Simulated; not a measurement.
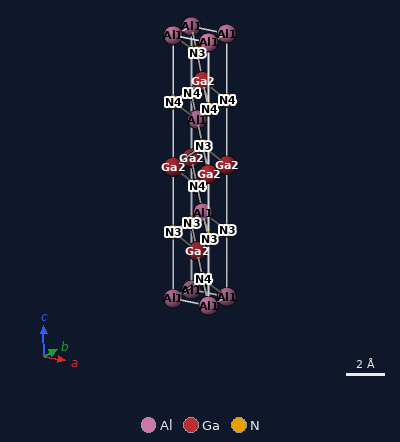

*The structure as given in the input (ball-and-stick view of the cell 3 times as large as that of the calculation, set on its symmetry axes, seen slightly off an axis; atoms are numbered from 1 in the order of the input).*

# AlGaN$_{2}$: single-point calculation

- system: AlGaN$_{2}$ (R-3m, 4 atoms in the cell)
- method: DFT, r2SCAN, plane waves, PAW, no spin polarisation

The structure was built on a prototype by a generator; it need not be a known phase. Some settings of this run were made unusual or wrong on purpose. The geometry comes from this level: r2SCAN. Figures and captions count atoms from 1; the log counts them from 0 in places.

### The input
```yaml
crystal:
  lattice:
    - [1.4602772576, 0.8430914677, 4.7706944247]
    - [-1.4602772576, 0.8430914677, 4.7706944247]
    - [0.0, -1.6861829355, 4.7706944247]
  atoms:
    - { symbol: Al, position: [1.0, 0.0, 0.0] }
    - { symbol: Ga, position: [0.5, 0.5, 0.5] }
    - { symbol: "N", position: [0.2534012781, 0.2534012781, 0.2534012781] }
    - { symbol: "N", position: [0.7465987219, 0.7465987219, 0.7465987219] }
kpoints:
  mp_grid: { grid: [6, 6, 6] }
hamiltonian:
  xc: r2scan
scf:
  occupations: { method: fixed }
output:
  optics:
    e_range: [0.5, 15]
    de: 40
    sigma: 0.15
    scissors: 0.3
    scheme: fermi_dirac
    bands: { spectra_wanted_up_to: 15 }
```

Launched with:
```bash
dft run input.yaml --threads 4 --pin off --max-ram 3686MiB --backend cpu --events-out ev --progress --plain --runs-dir out
```

### What the program printed
```
basis.fft_grid_basis auto: the FFT boxes are laid along the combinations [[1, 0, -1], [0, 1, -1], [0, 0, 1]] of the cell's own vectors, 2.921, 2.921 and 5.060 Å long. The dense box has 24×24×40 points. Along the cell's own vectors, as sized, it would have 40×40×40, 2.78 times as many. Of the 12 symmetry operations that the crystal satisfies within crystal.symmetry.tolerance (time reversal apart; of a slab, those that keep its plane) the dense box along the cell's own vectors carries 12, and the one as laid loses 8 of those. basis.fft_grid_basis: typed keeps the cell's own vectors: state it where this run's energies or levels are differenced outside the engine with another run's, or held beside a run that keeps those vectors.
Engine: dft, aarch64-unknown-linux-gnu
Pseudopotentials: kind: paw
Pseudopotential: Al, paw, valence charge 3, recommended cutoff 500 eV (meta_gga), Al.paw
Pseudopotential: Ga, paw, valence charge 13, recommended cutoff 500 eV (meta_gga), Ga.paw
Pseudopotential: N, paw, valence charge 5, recommended cutoff 500 eV (meta_gga), N.paw
Functional definition: r2SCAN
  parameter k0 = 0.174
  parameter k1 = 0.065
  parameter a1 = 4.9479
  exchange = r2scan_x(k0 = k0, k1 = k1, a1 = a1)
  correlation = r2scan_c
Crystal: 4 atoms, lattice volume = 35.241 Å³
Basis set: ecut = 500 eV, 893 PW (Γ), FFT grids on a1−a3, a2−a3, a3, exchange–correlation on 96×96×160 points (64 copies of the dense FFT grid, shifted against one another)
Bands: 17, of which v1, the nominal top of the filled ones, is band 13 counted from 1 (12 counted from 0)
Symmetry: 12 space group operations
Space group: R-3m (ITA 166), of the structure as read, at distance tolerance 3.3e-5 Å
k-points: 32 of 216
Non-local potential: Al, projectors of the file, l = 0: 2, l = 1: 2, l = 2: 1
Non-local potential: Ga, projectors of the file, l = 0: 2, l = 1: 2, l = 2: 3, l = 3: 1
Non-local potential: N, projectors of the file, l = 0: 2, l = 1: 2, l = 2: 1
PAW form: soft (Blöchl's): semilocal exchange-correlation on the pseudo side does not see the compensation charge
PAW frozen core: Al, regenerated for the run's functional (the file was generated under x = pbe(κ = 0.804, μ = 0.2195149727645171), c = pbe(β = 0.06672455060314922))
PAW frozen core: Ga, regenerated for the run's functional (the file was generated under x = pbe(κ = 0.804, μ = 0.2195149727645171), c = pbe(β = 0.06672455060314922))
PAW frozen core: N, regenerated for the run's functional (the file was generated under x = pbe(κ = 0.804, μ = 0.2195149727645171), c = pbe(β = 0.06672455060314922))
PAW one-centre angular grid: Al, 302 points (default); XC on 160 Gauss nodes
PAW one-centre angular grid: Ga, 590 points (default); XC on 160 Gauss nodes
PAW one-centre angular grid: N, 302 points (default); XC on 160 Gauss nodes
Initial density: superposition of atomic densities (neutral atoms: chi_scale 0, normalization atom), corrected by the library's trained network
Initial wavefunctions: pseudopotential atomic-orbital guess
Functional: x = r2scan, c = r2scan; τ floored in thin density (d = 2e-4 eV/Å³)
SCF iter   1: F=—  HF=-5103.283946 eV  |F-HF|=—  |Δ(HF+E_count)|=         —  Δρ=1.30e-2  dr2=3.04e-2  dr2_τ=2.56e-1  ethr=1.77e-3  ⟨swp⟩=5.0  Hψ=2439  notcnv=0  defer=60
preconditioner: auto → none  [insulator: Δε(μ)=3.042 eV  Ē_g=17.793 eV  n_scr=8 (ndim 8)  ℏωp=31.9 eV  f_vac=0.000  ε∞_Penn≈4.2]
SCF iter   2: F=—  HF=-5103.473787 eV  |F-HF|=—  |Δ(HF+E_count)|=   1.90e-1  Δρ=6.29e-3  dr2=9.09e-3  dr2_τ=1.80e-4  ethr=1.17e-4  ⟨swp⟩=3.0  Hψ=1325  notcnv=0  defer=64
SCF iter   3: F=—  HF=-5103.474151 eV  |F-HF|=—  |Δ(HF+E_count)|=   3.64e-4  Δρ=3.66e-3  dr2=2.23e-3  dr2_τ=1.97e-4  ethr=3.50e-5  ⟨swp⟩=2.3  Hψ=951  notcnv=0  defer=64
SCF iter   4: F=—  HF=-5103.473893 eV  |F-HF|=—  |Δ(HF+E_count)|=   2.58e-4  Δρ=7.40e-4  dr2=1.97e-4  dr2_τ=4.66e-5  ethr=8.58e-6  ⟨swp⟩=3.1  Hψ=1007  notcnv=0  defer=64
SCF iter   5: F=—  HF=-5103.473864 eV  |F-HF|=—  |Δ(HF+E_count)|=   2.89e-5  Δρ=1.05e-4  dr2=6.14e-6  dr2_τ=2.28e-7  ethr=7.56e-7  ⟨swp⟩=2.0  Hψ=751  notcnv=0  defer=62
SCF iter   6: F=—  HF=-5103.473863 eV  |F-HF|=—  |Δ(HF+E_count)|=   6.05e-7  Δρ=4.19e-5  dr2=3.13e-7  dr2_τ=2.47e-8  ethr=2.36e-8  ⟨swp⟩=2.4  Hψ=824  notcnv=0  defer=2
SCF iter   7: F=—  HF=-5103.473861 eV  |F-HF|=—  |Δ(HF+E_count)|=   2.78e-6  Δρ=1.66e-5  dr2=8.50e-8  dr2_τ=5.84e-9  ethr=1.21e-9  ⟨swp⟩=2.0  Hψ=742  notcnv=0
SCF iter   8: F=—  HF=-5103.473861 eV  |F-HF|=—  |Δ(HF+E_count)|=   7.77e-9  Δρ=1.88e-6  dr2=6.21e-10  dr2_τ=1.61e-11  ethr=3.27e-10  ⟨swp⟩=2.0  Hψ=786  notcnv=0
SCF iter   9: F=—  HF=-5103.473861 eV  |F-HF|=—  |Δ(HF+E_count)|=  2.83e-10  Δρ=2.39e-7  dr2=1.67e-11  dr2_τ=4.33e-13  ethr=2.39e-12  ⟨swp⟩=2.0  Hψ=960  notcnv=0
SCF iter  10: F=-5103.473861 eV  HF=-5103.473861 eV  |F-HF|=2.73e-12  |Δ(HF+E_count)|=  9.09e-13  Δρ=1.54e-8  dr2=5.52e-14  dr2_τ=4.31e-15  ethr=1.00e-12  ⟨swp⟩=3.5  Hψ=1742  notcnv=0
SCF 1 converged in 10 iterations: F = -5103.473861 eV  dr2 = 5.52e-14
  greatest PAW one-centre occupation: 0.997 electrons in one spin orbital (limit 2), on the Ga atom at site 1 (counted from 0), in its partial waves of l = 2
```

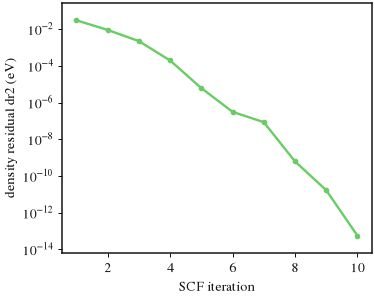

*Convergence of the self-consistent field: density residual dr2 against the SCF iteration.*

The residual falls at every step.

```
NSCF: frozen V_eff on 32 k-points
Optics k sum: 0 of 32 k-points
Optics k sum: 2 of 32 k-points
Optics k sum: 4 of 32 k-points
Optics k sum: 5 of 32 k-points
Optics k sum: 7 of 32 k-points
Optics k sum: 8 of 32 k-points
Optics k sum: 10 of 32 k-points
Optics k sum: 12 of 32 k-points
Optics k sum: 13 of 32 k-points
Optics k sum: 15 of 32 k-points
Optics k sum: 16 of 32 k-points
Optics k sum: 18 of 32 k-points
Optics k sum: 20 of 32 k-points
Optics k sum: 21 of 32 k-points
Optics k sum: 23 of 32 k-points
Optics k sum: 24 of 32 k-points
Optics k sum: 26 of 32 k-points
Optics k sum: 28 of 32 k-points
Optics k sum: 29 of 32 k-points
Optics k sum: 31 of 32 k-points
Optics k sum: 32 of 32 k-points
Optics k sum: 0 of 32 k-points
Optics k sum: 2 of 32 k-points
Optics k sum: 4 of 32 k-points
Optics k sum: 5 of 32 k-points
Optics k sum: 7 of 32 k-points
Optics k sum: 8 of 32 k-points
Optics k sum: 10 of 32 k-points
Optics k sum: 12 of 32 k-points
Optics k sum: 13 of 32 k-points
Optics k sum: 15 of 32 k-points
Optics k sum: 16 of 32 k-points
Optics k sum: 18 of 32 k-points
Optics k sum: 20 of 32 k-points
Optics k sum: 21 of 32 k-points
Optics k sum: 23 of 32 k-points
Optics k sum: 24 of 32 k-points
Optics k sum: 26 of 32 k-points
Optics k sum: 28 of 32 k-points
Optics k sum: 29 of 32 k-points
Optics k sum: 31 of 32 k-points
Optics k sum: 32 of 32 k-points
NSCF: frozen V_eff on 1 k-points
NSCF: frozen V_eff on 1 k-points
NSCF: frozen V_eff on 1 k-points
SCF converged after 10 iterations
Free energy (F): -5103.473861 eV
Harris-Foulkes:  -5103.473861 eV  (|F-HF|=2.73e-12)
Internal energy: -5103.473861 eV  (E = F + TS)
E sigma→0 (E₀):  -5103.473861 eV
Fermi energy:    12.042309 eV
--- Per-component energies (eV) ---
  E_band       = 67.103125
  E_kinetic    = 412.538300
  E_local      = -2221.028708  (includes V_loc(G=0)·N_el)
  E_nonlocal   = 533.124395
  E_hartree    = 1038.116446
  E_xc         = -221.716651
  E_vxc        = -264.178524  (∫ρ·V_xc dr)
  E_paw        = -2743.974201  (= ΣΔE_a)
  E_vpaw       = -483.602636  (= ΣTr[D̂ρ^β])
  E_aug_tail   = 0.000012  (compensation charges beyond the density's cutoff)
  E_vtau       = 14.017391  (kinetic-family band-sum trace: ∫τ·v_τ [+ j·A + Jᵃ·Aᵃ] dr)
  E_ewald      = -1899.761148
  E_core_change = -0.772307  (= ΣΔE_core)
  E_smearing   = -0.000000  (= −TS)
  E_closure    = 0.000000  (closes the sum)
  Σ components = -5103.473861   (vs F -5103.473861, Δ=0.00e0)
--- Band table (eV; the first three rows and the last of 32) ---
  k-point 0: bands = ["-6.1172", "-2.9395", "-2.4182", "-2.3746", "-2.3746", "-2.1686", "-2.1686", "3.7140", "11.4464", "11.4464", "11.8749", "11.8892", "11.8892", "16.5779", "18.2954", "22.9714", "22.9714"]
  k-point 1: bands = ["-5.6134", "-3.2657", "-2.3714", "-2.3157", "-2.2863", "-2.1767", "-1.6649", "4.2752", "9.2573", "9.9756", "11.0214", "11.4542", "11.7286", "17.9941", "19.6704", "21.3054", "23.8889"]
  k-point 2: bands = ["-4.4246", "-3.3213", "-2.3957", "-2.2776", "-2.2015", "-2.1082", "-0.8932", "5.7020", "6.3255", "7.1962", "10.2982", "10.6476", "10.6913", "17.8239", "19.6441", "21.8592", "22.7635"]
  k-point 31: bands = ["-4.9263", "-4.8909", "-2.3731", "-2.3731", "-2.3563", "-2.1675", "-2.1675", "7.3773", "7.5764", "11.2479", "11.2479", "12.0423", "12.0423", "18.6337", "18.8371", "22.8971", "24.1627"]
```

### What the run reported

```csv
quantity,value
outcome,converged
space group (tolerance 0.01 Å),R-3m (166)
electrons treated,26
free energy,−5103.4739 eV
Fermi energy,12.042 eV
gap on the k-point mesh,3.10 eV
hardware,"4 threads of Arm Neoverse V2, 24 GiB of memory available, shared host"
wall time,13 s (CPU time 49 s)
peak memory,0.66 GiB
```

Some settings of this run were drawn to be unusual or wrong. It converged; results that depend on the unusual settings are not reference values.
